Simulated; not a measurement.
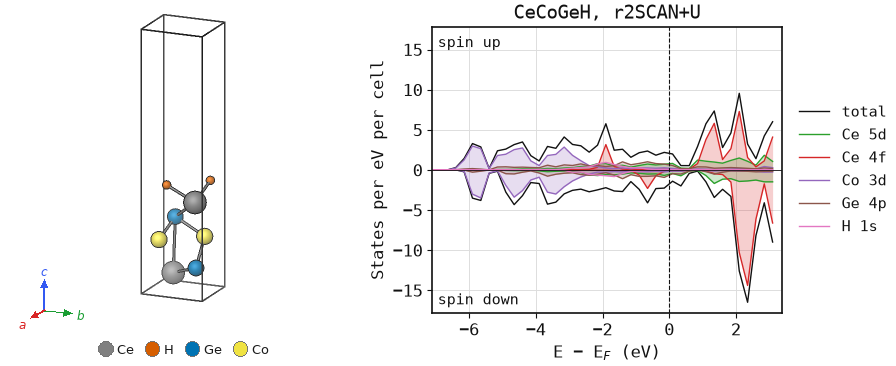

Density of states, beside the structure. Energies are counted from the Fermi level. The partial curves are projected on Löwdin-orthogonalised atomic shells. Spin-down states are drawn negative.

Calculation on CeCoGeH (slab), 8 atoms in the cell.

Level of theory: DFT with r2SCAN, PAW plane waves, Ueff = 2.14 eV on Ce f; Ueff = 5.3 eV on Co d, spin-polarised, 5×4×1 k mesh.

### What is the density of states at the Fermi level?

It is a metal. The density of states at the Fermi level is about 3.9 per eV and cell (mean within 0.25 eV), or 0.49 per atom.

### What carries the states at the Fermi level?

By projected weight, the states within 0.3 eV of the Fermi level are Ge 4p (35 %) and Ce 5d (35 %).

### What do the unequal spin channels mean for the moment?

The two spin channels differ: the cell has a net moment of 0.3 μB, with spin up in the majority. Local moments are larger (6.5 μB in all) and partly cancel.

### How spin-polarised are the states at the Fermi level?

At the Fermi level spin up gives about 2.1 and spin down about 1.8 states per eV, a polarisation (up − down)/(up + down) of about 0.1.

This magnetic state lies 4 meV an atom above the lowest one found.

Cost: the run behind this (8 atoms in its input) took 2.9 min of wall time on one thread of AMD EPYC 9R45 (Zen 5), with a peak memory of 1.5 GiB. The command was `dft run input.yaml --threads 1 --pin off --max-ram 2560MiB --backend cpu --events-out ev --progress --plain --runs-dir out`. The host was shared, and the program was a development build.
